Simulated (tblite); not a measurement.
C4H11F3OSi2: geometry relaxation

The run: geometry relaxation of C4H11F3OSi2, SMILES CC(C)(O[SiH2][SiH3])C(F)(F)F. Method and program: GFN2-xTB geometry optimisation, gas phase (tblite 0.8.0).

It belongs to a series of runs on one base structure; here: constitutional isomer.

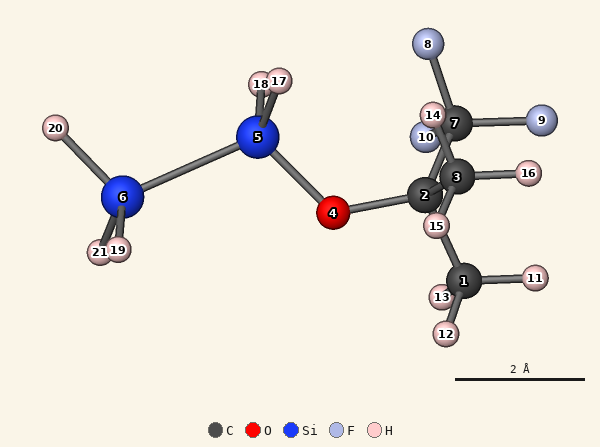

Fig. 1: The starting structure (ball-and-stick view, seen at a tilt; atoms are numbered from 1 in the order of the input). Bond lengths as drawn: C–C 1.52 to 1.56 Å, C–F 1.35 to 1.36 Å, C–H 1.09 to 1.11 Å, C–O 1.45 Å, H–Si 1.48 to 1.50 Å, O–Si 1.66 Å and Si–Si 2.31 Å.

## The input
```
{"job": {"kind": "relax", "xc": "GFN2-xTB", "basis": "xTB"}, "charge": 0, "multiplicity": 1}
C     -1.685900    -1.555800     0.075700
C     -1.011500    -0.171000     0.128100
C     -1.680400     0.740400    -0.885100
O      0.352500    -0.442600    -0.288300
Si     1.621300     0.609400    -0.069000
Si     3.541300    -0.166200    -1.100700
C     -1.197500     0.389100     1.569700
F     -0.707700     1.647100     1.704500
F     -2.507200     0.437600     1.904000
F     -0.590500    -0.387600     2.504200
H     -2.763600    -1.492300     0.316600
H     -1.597700    -1.999300    -0.919600
H     -1.226900    -2.252000     0.784900
H     -1.259600     1.752000    -0.868800
H     -1.552500     0.374500    -1.905500
H     -2.767000     0.833600    -0.684200
H      1.222000     1.924400    -0.644500
H      1.838000     0.781500     1.380000
H      3.334500    -0.332900    -2.556500
H      4.671200     0.798600    -0.899200
H      3.958400    -1.471500    -0.525900
```

The first line tells a small driver script what to run in tblite; the rest is the geometry in Å.

Launch command:
```bash
OMP_NUM_THREADS=1 python <driver script> task.json out
```

## Output
```
step      E/eV     max force
  0    -978.43248    1.769
  1    -978.55319    1.116
  2    -978.61815    0.538
  3    -978.64068    0.438
  4    -978.66005    0.304
  5    -978.67246    0.258
  6    -978.68707    0.350
  7    -978.69708    0.295
  8    -978.70513    0.221
  9    -978.71150    0.236
 10    -978.71723    0.168
 11    -978.72182    0.133
 12    -978.72592    0.142
 13    -978.73025    0.195
 14    -978.73459    0.170
 15    -978.73785    0.143
 16    -978.74001    0.091
 17    -978.74168    0.097
 18    -978.74328    0.096
 19    -978.74500    0.110
 20    -978.74696    0.115
 21    -978.74935    0.107
 22    -978.75223    0.141
 23    -978.75525    0.141
 24    -978.75807    0.140
 25    -978.76093    0.126
 26    -978.76409    0.146
 27    -978.76728    0.145
 28    -978.76988    0.097
 29    -978.77175    0.096
 30    -978.77335    0.085
 31    -978.77496    0.094
 32    -978.77636    0.073
 33    -978.77750    0.081
 34    -978.77860    0.086
 35    -978.77982    0.085
 36    -978.78102    0.081
 37    -978.78192    0.065
 38    -978.78255    0.062
 39    -978.78314    0.070
 40    -978.78377    0.062
 41    -978.78432    0.045
 42    -978.78476    0.040
 43    -978.78517    0.044
 44    -978.78559    0.049
 45    -978.78601    0.047
 46    -978.78637    0.043
 47    -978.78670    0.038
 48    -978.78703    0.043
 49    -978.78736    0.039
 50    -978.78765    0.035
 51    -978.78785    0.031
 52    -978.78798    0.028
 53    -978.78804    0.017
 54    -978.78809    0.017
 55    -978.78815    0.020
 56    -978.78823    0.025
 57    -978.78833    0.024
 58    -978.78842    0.020
 59    -978.78848    0.014
 60    -978.78853    0.015
 61    -978.78857    0.015
 62    -978.78859    0.010
```

## Trajectory as extended XYZ (Å, eV, eV/Å), 10 of the 63 frames kept, from step=0 to step=62
```
21
Properties=species:S:1:pos:R:3:forces:R:3 step=0 energy=-978.43248
C    -1.6859   -1.5558    0.0757   -0.6550  -0.3250   0.3220
C    -1.0115   -0.1710    0.1281    0.5990  -1.2950  -0.8100
C    -1.6804    0.7404   -0.8851   -0.6380   0.8670  -0.1310
O     0.3525   -0.4426   -0.2883   -0.7350   1.1970   1.0760
Si    1.6213    0.6094   -0.0690   -0.0740   0.0460  -0.0590
Si    3.5413   -0.1662   -1.1007   -0.0940  -0.1400   0.0910
C    -1.1975    0.3891    1.5697    0.6000  -0.1460  -0.2530
F    -0.7077    1.6471    1.7045   -0.3330  -0.6800   0.0600
F    -2.5072    0.4376    1.9040    0.6470   0.0500  -0.1760
F    -0.5905   -0.3876    2.5042   -0.3260   0.5820  -0.5260
H    -2.7636   -1.4923    0.3166    0.5260   0.0860  -0.0760
H    -1.5977   -1.9993   -0.9196    0.1250   0.2940   0.1560
H    -1.2269   -2.2520    0.7849    0.0210   0.2570  -0.0900
H    -1.2596    1.7520   -0.8688    0.0080  -0.2090   0.1750
H    -1.5525    0.3745   -1.9055    0.0540  -0.2060   0.2830
H    -2.7670    0.8336   -0.6842    0.6070  -0.1410  -0.0270
H     1.2220    1.9244   -0.6445    0.0350  -0.2190   0.2310
H     1.8380    0.7815    1.3800   -0.1000   0.0600  -0.1500
H     3.3345   -0.3329   -2.5565    0.1890  -0.0040   0.2330
H     4.6712    0.7986   -0.8992   -0.4810  -0.3880  -0.0920
H     3.9584   -1.4715   -0.5259    0.0240   0.3140  -0.2370
21
Properties=species:S:1:pos:R:3:forces:R:3 step=7 energy=-978.69708
C    -1.6932   -1.5723    0.0752   -0.0220  -0.0290   0.0130
C    -1.0174   -0.1948    0.1027    0.1330  -0.2200  -0.1450
C    -1.6909    0.7548   -0.8874   -0.0170   0.0160   0.0140
O     0.3348   -0.3637   -0.1944    0.0100  -0.0880  -0.1030
Si    1.6172    0.6439   -0.0440   -0.1250   0.0530   0.0760
Si    3.4734   -0.1925   -1.0890    0.0260  -0.1020  -0.0310
C    -1.1804    0.3674    1.5196    0.0510   0.0070  -0.0380
F    -0.6981    1.6105    1.6553   -0.0500   0.0180  -0.0100
F    -2.4796    0.4273    1.8560    0.0320   0.0360   0.1370
F    -0.5678   -0.3803    2.4466   -0.0700   0.0360  -0.0360
H    -2.7507   -1.4761    0.3239    0.1210  -0.0460  -0.0520
H    -1.5889   -1.9938   -0.9238   -0.0070   0.0130   0.1140
H    -1.2148   -2.2376    0.7949   -0.0220   0.0580  -0.0920
H    -1.2408    1.7437   -0.8251   -0.0270  -0.0470  -0.0320
H    -1.5511    0.3554   -1.8899   -0.0110   0.0820   0.0340
H    -2.7554    0.8277   -0.6708    0.0640   0.0190  -0.0260
H     1.2259    1.9374   -0.6108   -0.0010   0.1630   0.0380
H     1.8365    0.8150    1.3864    0.0770   0.1450   0.1830
H     3.3689   -0.3432   -2.5394   -0.0480  -0.0620  -0.0810
H     4.5864    0.7462   -0.9070   -0.0900   0.0450   0.0480
H     3.9772   -1.4580   -0.5586   -0.0240  -0.0950  -0.0110
21
Properties=species:S:1:pos:R:3:forces:R:3 step=14 energy=-978.73459
C    -1.6799   -1.5873    0.0665    0.0170   0.0190  -0.0050
C    -1.0036   -0.2108    0.0819    0.0850  -0.0590   0.0000
C    -1.6813    0.7501   -0.8928   -0.0450   0.0490  -0.0180
O     0.3548   -0.3568   -0.2074   -0.0420   0.0410   0.0370
Si    1.6121    0.6799   -0.0024   -0.0330  -0.0280  -0.0340
Si    3.4237   -0.2301   -1.0894    0.0060  -0.0050   0.0210
C    -1.1691    0.3602    1.4955    0.0070   0.0670   0.1420
F    -0.7012    1.6098    1.6167    0.1020   0.0410  -0.0190
F    -2.4558    0.4301    1.8693   -0.1460  -0.0660  -0.0560
F    -0.5555   -0.3765    2.4282    0.1030  -0.0020  -0.0220
H    -2.7366   -1.4844    0.3164    0.1300  -0.0460  -0.0270
H    -1.5845   -2.0195   -0.9267    0.0190  -0.0030   0.0510
H    -1.1980   -2.2440    0.7909   -0.0340   0.0340  -0.0810
H    -1.2312    1.7370   -0.8171    0.0090  -0.0130  -0.0280
H    -1.5551    0.3791   -1.9056    0.0110  -0.0020  -0.0090
H    -2.7418    0.8276   -0.6647    0.0080  -0.0060  -0.0200
H     1.2288    1.9925   -0.5548    0.0150  -0.0110   0.0560
H     1.8546    0.8968    1.4304   -0.0210   0.0040  -0.0330
H     3.3486   -0.3828   -2.5481   -0.0960  -0.0260   0.0440
H     4.5019    0.7440   -0.8851   -0.0020   0.0050   0.0090
H     3.9601   -1.4980   -0.5813   -0.0940   0.0060  -0.0070
21
Properties=species:S:1:pos:R:3:forces:R:3 step=21 energy=-978.74935
C    -1.6537   -1.5881    0.0561   -0.0450  -0.0660   0.0120
C    -0.9946   -0.2068    0.0778    0.0650  -0.0540  -0.0100
C    -1.6770    0.7517   -0.8967   -0.0150   0.0340  -0.0490
O     0.3608   -0.3477   -0.2049    0.0350   0.0530  -0.0460
Si    1.6059    0.6935    0.0095    0.0420   0.0530   0.0180
Si    3.3957   -0.2390   -1.0791   -0.0450  -0.0140   0.0050
C    -1.1582    0.3648    1.4906    0.0280   0.0190   0.0990
F    -0.6916    1.6150    1.6111   -0.0620   0.0720  -0.0500
F    -2.4482    0.4106    1.8600   -0.0340   0.0190   0.0270
F    -0.5226   -0.3574    2.4190    0.0180  -0.0900   0.0170
H    -2.7070   -1.5031    0.3057   -0.0530   0.0020  -0.0010
H    -1.5569   -2.0283   -0.9309    0.0480   0.0450  -0.0620
H    -1.1756   -2.2489    0.7742    0.0740   0.0210   0.0360
H    -1.2239    1.7368   -0.8298   -0.0020   0.0310   0.0250
H    -1.5505    0.3847   -1.9095    0.0170  -0.0630  -0.0530
H    -2.7382    0.8273   -0.6733    0.0090   0.0050   0.0150
H     1.2352    2.0222   -0.5065   -0.0230  -0.0030  -0.0260
H     1.8522    0.9284    1.4363   -0.0100  -0.0430   0.0390
H     3.2736   -0.4141   -2.5312   -0.0360   0.0240   0.0180
H     4.4695    0.7409   -0.8736    0.0210  -0.0700  -0.0420
H     3.8962   -1.5255   -0.5845   -0.0330   0.0250   0.0270
21
Properties=species:S:1:pos:R:3:forces:R:3 step=28 energy=-978.76988
C    -1.6004   -1.5897    0.0396    0.0290  -0.0140  -0.0200
C    -0.9730   -0.1958    0.0722   -0.0380   0.0660  -0.0080
C    -1.6626    0.7477   -0.9119   -0.0390   0.0290   0.0030
O     0.3811   -0.3013   -0.2213    0.0140  -0.0120   0.0480
Si    1.6023    0.7517    0.0478    0.0180   0.0100   0.0440
Si    3.3258   -0.2542   -1.0594   -0.0250   0.0060  -0.0120
C    -1.1414    0.3687    1.4894   -0.0400   0.0030  -0.0580
F    -0.7226    1.6384    1.5929    0.0110  -0.0320   0.0620
F    -2.4293    0.3776    1.8728    0.0230  -0.0370   0.0310
F    -0.4706   -0.3444    2.4022   -0.0470   0.0830  -0.0030
H    -2.6588   -1.5451    0.2786   -0.0160   0.0290   0.0120
H    -1.4739   -2.0002   -0.9560    0.0140  -0.0650  -0.0570
H    -1.0976   -2.2353    0.7531    0.0350  -0.0520   0.0350
H    -1.2197    1.7376   -0.8477    0.0420   0.0100  -0.0480
H    -1.5307    0.3580   -1.9181   -0.0010   0.0430   0.0130
H    -2.7212    0.8272   -0.6877   -0.0820  -0.0400   0.0040
H     1.2262    2.0809   -0.4589    0.0030   0.0180   0.0290
H     1.8361    0.9294    1.4852   -0.0210   0.0270   0.0060
H     3.1077   -0.4408   -2.4957    0.0300   0.0020  -0.0460
H     4.4565    0.6632   -0.9045    0.0700  -0.0360  -0.0570
H     3.7570   -1.5568   -0.5523    0.0180  -0.0390   0.0210
21
Properties=species:S:1:pos:R:3:forces:R:3 step=34 energy=-978.77860
C    -1.5702   -1.5953    0.0267    0.0190   0.0550   0.0110
C    -0.9693   -0.1863    0.0677   -0.0160   0.0460   0.0290
C    -1.6681    0.7524   -0.9191    0.0360  -0.0460   0.0160
O     0.3887   -0.2718   -0.2129    0.0040  -0.0030   0.0080
Si    1.6080    0.7801    0.0748    0.0110  -0.0190  -0.0020
Si    3.2989   -0.2643   -1.0577    0.0180   0.0150  -0.0040
C    -1.1470    0.3737    1.4889   -0.0080  -0.0340  -0.0310
F    -0.7413    1.6478    1.5986   -0.0710  -0.0310   0.0000
F    -2.4297    0.3538    1.8876    0.0200   0.0160  -0.0400
F    -0.4582   -0.3256    2.3984   -0.0120  -0.0050   0.0050
H    -2.6295   -1.5582    0.2662   -0.0030  -0.0300  -0.0090
H    -1.4352   -2.0065   -0.9706    0.0010   0.0070   0.0370
H    -1.0588   -2.2345    0.7434   -0.0030   0.0060  -0.0170
H    -1.2152    1.7405   -0.8695   -0.0800  -0.0130   0.0290
H    -1.5284    0.3618   -1.9239   -0.0400  -0.0010   0.0060
H    -2.7305    0.8167   -0.6944    0.0470   0.0340  -0.0180
H     1.2240    2.1105   -0.4260    0.0330   0.0110   0.0370
H     1.8217    0.9420    1.5177    0.0110   0.0340  -0.0210
H     3.0536   -0.4493   -2.4932    0.0180  -0.0210   0.0130
H     4.4755    0.6024   -0.9481    0.0260  -0.0130  -0.0270
H     3.7020   -1.5731   -0.5343   -0.0120  -0.0080  -0.0230
21
Properties=species:S:1:pos:R:3:forces:R:3 step=41 energy=-978.78432
C    -1.5475   -1.5928    0.0232   -0.0050  -0.0170  -0.0100
C    -0.9637   -0.1771    0.0663   -0.0100  -0.0280   0.0110
C    -1.6707    0.7517   -0.9226   -0.0100  -0.0010   0.0200
O     0.3982   -0.2509   -0.2046   -0.0300   0.0310  -0.0070
Si    1.6200    0.7968    0.0912   -0.0010  -0.0020  -0.0190
Si    3.2906   -0.2683   -1.0579    0.0350  -0.0220  -0.0140
C    -1.1580    0.3733    1.4856    0.0050   0.0090   0.0300
F    -0.7776    1.6532    1.6031   -0.0210   0.0300  -0.0060
F    -2.4408    0.3312    1.8796   -0.0250  -0.0040  -0.0370
F    -0.4610   -0.3157    2.3964   -0.0030  -0.0250   0.0160
H    -2.6095   -1.5778    0.2558    0.0220   0.0110   0.0050
H    -1.4042   -2.0026   -0.9726    0.0170   0.0010  -0.0040
H    -1.0302   -2.2291    0.7387   -0.0020   0.0250  -0.0050
H    -1.2372    1.7474   -0.8705    0.0120  -0.0100  -0.0160
H    -1.5385    0.3587   -1.9274    0.0070   0.0260   0.0130
H    -2.7321    0.8162   -0.6970   -0.0020  -0.0290   0.0160
H     1.2435    2.1371   -0.3845    0.0140   0.0210  -0.0250
H     1.8229    0.9690    1.5328    0.0320  -0.0120   0.0240
H     3.0255   -0.4681   -2.4881   -0.0100  -0.0060   0.0020
H     4.5033    0.5538   -0.9919   -0.0200  -0.0020   0.0130
H     3.6582   -1.5890   -0.5352   -0.0030   0.0050  -0.0070
21
Properties=species:S:1:pos:R:3:forces:R:3 step=48 energy=-978.78703
C    -1.5318   -1.5915    0.0197    0.0050  -0.0210   0.0050
C    -0.9613   -0.1710    0.0680    0.0170  -0.0300  -0.0150
C    -1.6777    0.7516   -0.9169   -0.0050   0.0170  -0.0200
O     0.4001   -0.2264   -0.2056    0.0080  -0.0130   0.0120
Si    1.6311    0.8086    0.0943    0.0020   0.0050  -0.0170
Si    3.2884   -0.2761   -1.0616    0.0020  -0.0170   0.0000
C    -1.1703    0.3731    1.4861   -0.0080   0.0210   0.0220
F    -0.8090    1.6577    1.6085    0.0240   0.0240   0.0110
F    -2.4586    0.3161    1.8599   -0.0320  -0.0110   0.0160
F    -0.4767   -0.3107    2.4037   -0.0110   0.0020   0.0060
H    -2.5944   -1.5852    0.2509    0.0260   0.0050  -0.0190
H    -1.3793   -1.9992   -0.9759    0.0060   0.0000   0.0130
H    -1.0127   -2.2207    0.7393    0.0110  -0.0040  -0.0080
H    -1.2467    1.7480   -0.8698   -0.0210   0.0310   0.0220
H    -1.5418    0.3647   -1.9224   -0.0130  -0.0190  -0.0200
H    -2.7386    0.8018   -0.6864    0.0000   0.0140  -0.0070
H     1.2689    2.1559   -0.3764    0.0080  -0.0010  -0.0120
H     1.8444    0.9726    1.5366    0.0030  -0.0140   0.0050
H     3.0073   -0.4833   -2.4878   -0.0010   0.0070  -0.0020
H     4.5109    0.5327   -1.0043   -0.0270  -0.0120   0.0080
H     3.6390   -1.6020   -0.5394    0.0050   0.0140   0.0000
21
Properties=species:S:1:pos:R:3:forces:R:3 step=55 energy=-978.78815
C    -1.5175   -1.5923    0.0174   -0.0050  -0.0010   0.0020
C    -0.9589   -0.1669    0.0688    0.0090  -0.0100  -0.0060
C    -1.6804    0.7531   -0.9167   -0.0110   0.0070   0.0000
O     0.4025   -0.2159   -0.2011    0.0060  -0.0010  -0.0030
Si    1.6366    0.8154    0.0946    0.0010   0.0030   0.0010
Si    3.2817   -0.2840   -1.0640   -0.0090  -0.0030   0.0060
C    -1.1781    0.3761    1.4878   -0.0010  -0.0010   0.0070
F    -0.8217    1.6622    1.6148    0.0050   0.0010  -0.0040
F    -2.4687    0.3100    1.8540   -0.0130   0.0140   0.0050
F    -0.4878   -0.3053    2.4095    0.0040  -0.0050   0.0010
H    -2.5805   -1.5904    0.2428   -0.0010  -0.0160  -0.0030
H    -1.3594   -1.9992   -0.9776    0.0140   0.0090   0.0070
H    -0.9965   -2.2192    0.7380    0.0020   0.0090  -0.0060
H    -1.2591    1.7540   -0.8658    0.0020   0.0030   0.0000
H    -1.5467    0.3663   -1.9232    0.0080   0.0050   0.0010
H    -2.7411    0.7985   -0.6853   -0.0150  -0.0010   0.0010
H     1.2838    2.1656   -0.3764    0.0030  -0.0150   0.0020
H     1.8541    0.9689    1.5379   -0.0050   0.0040  -0.0030
H     2.9929   -0.4890   -2.4885    0.0030  -0.0010  -0.0070
H     4.5071    0.5177   -1.0081    0.0020   0.0030   0.0000
H     3.6286   -1.6086   -0.5386    0.0030  -0.0040  -0.0020
21
Properties=species:S:1:pos:R:3:forces:R:3 step=62 energy=-978.78859
C    -1.5124   -1.5927    0.0168    0.0050   0.0000  -0.0020
C    -0.9616   -0.1647    0.0703   -0.0020   0.0060   0.0030
C    -1.6847    0.7556   -0.9148    0.0020  -0.0050   0.0030
O     0.4001   -0.2131   -0.1999   -0.0020   0.0040  -0.0020
Si    1.6379    0.8133    0.0951   -0.0050   0.0010   0.0040
Si    3.2794   -0.2892   -1.0656   -0.0060   0.0050   0.0040
C    -1.1819    0.3782    1.4895    0.0030   0.0020  -0.0040
F    -0.8203    1.6629    1.6158    0.0030   0.0010   0.0030
F    -2.4737    0.3180    1.8536    0.0080   0.0030  -0.0020
F    -0.4948   -0.3057    2.4119   -0.0060   0.0000   0.0000
H    -2.5763   -1.6036    0.2370   -0.0010   0.0030  -0.0030
H    -1.3425   -1.9953   -0.9776   -0.0020  -0.0070  -0.0060
H    -0.9876   -2.2151    0.7381    0.0010  -0.0010   0.0060
H    -1.2665    1.7580   -0.8618   -0.0040  -0.0050   0.0080
H    -1.5456    0.3715   -1.9217   -0.0030   0.0030   0.0010
H    -2.7466    0.7966   -0.6858    0.0020  -0.0030  -0.0040
H     1.2900    2.1629   -0.3787   -0.0020   0.0010  -0.0020
H     1.8541    0.9704    1.5382   -0.0020  -0.0010  -0.0030
H     2.9924   -0.4913   -2.4913    0.0010  -0.0040   0.0020
H     4.5036    0.5140   -1.0085    0.0090   0.0040  -0.0010
H     3.6282   -1.6133   -0.5403    0.0000  -0.0070  -0.0040
```

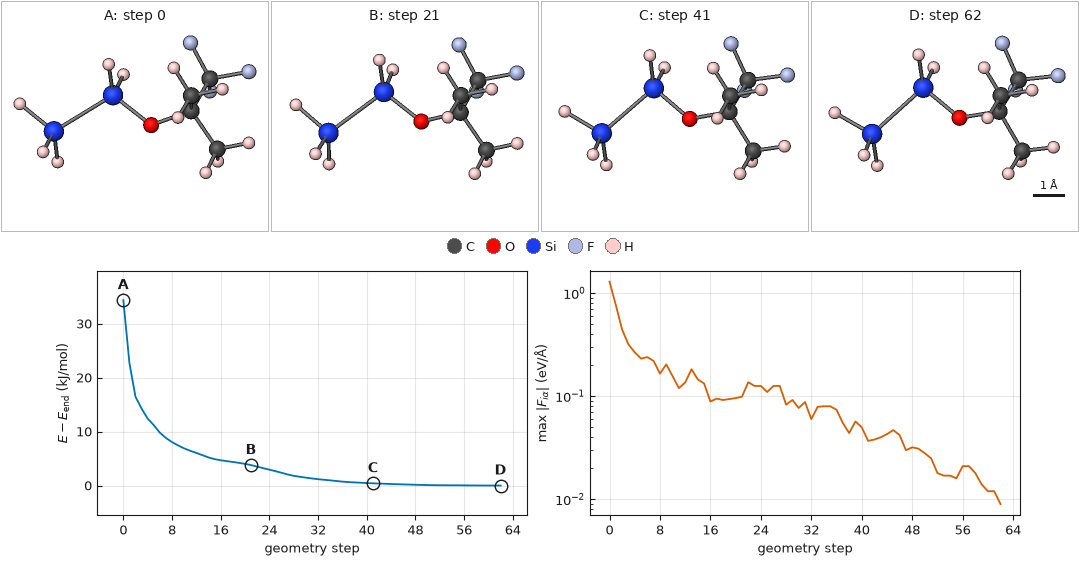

Fig. 2: Frames of the relaxation (ball-and-stick view, seen at a tilt) above the curves, on which the letters mark them (steps are counted from 0).

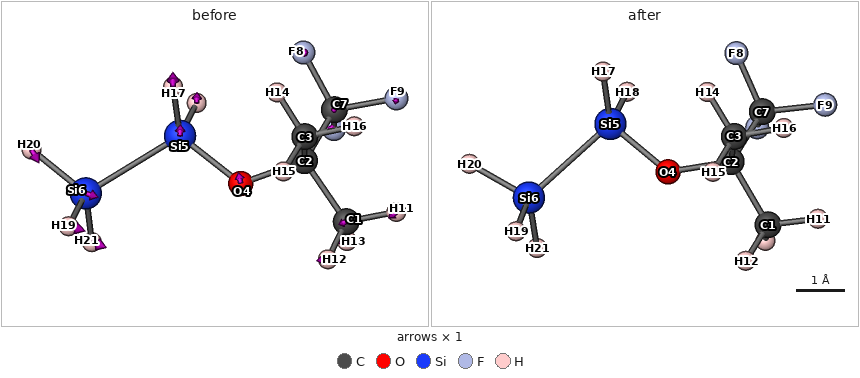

Fig. 3: Before (left) and after (right) the relaxation, at one scale (ball-and-stick view, seen at a tilt). The pink arrows give the displacements, at true length. The atom that moves furthest after the best rigid fit is H19 (0.38 Å). Largest moves by element: H 0.38 Å, Si 0.29 Å, O 0.25 Å, C 0.19 Å, F 0.16 Å. Among the contacts that change: C2–O4 1.452 → 1.389 Å, Si6–H20 1.499 → 1.465 Å, O4–Si5 1.663 → 1.635 Å, C2–C7 1.558 → 1.535 Å. Among the angles that change: O4–Si5–Si6 111.2° → 98.6°, C2–O4–Si5 124.1° → 133.3°, O4–C2–C7 116.4° → 109.4°. After 62 geometry steps the energy has fallen by 34.4 kJ/mol. Largest force component: 1.3 eV/Å at the start, 0.009 eV/Å at the end. (Atoms are counted from 1 in the order of the input.)

## Summary

```csv
quantity,value
outcome,converged
total energy,−978.7886 eV
hardware,"1 CPU thread, shared host"
wall time,0.56 s
peak memory,0.18 GiB
```

Hardware: one thread of Arm Neoverse V2. The machine was shared with other jobs.
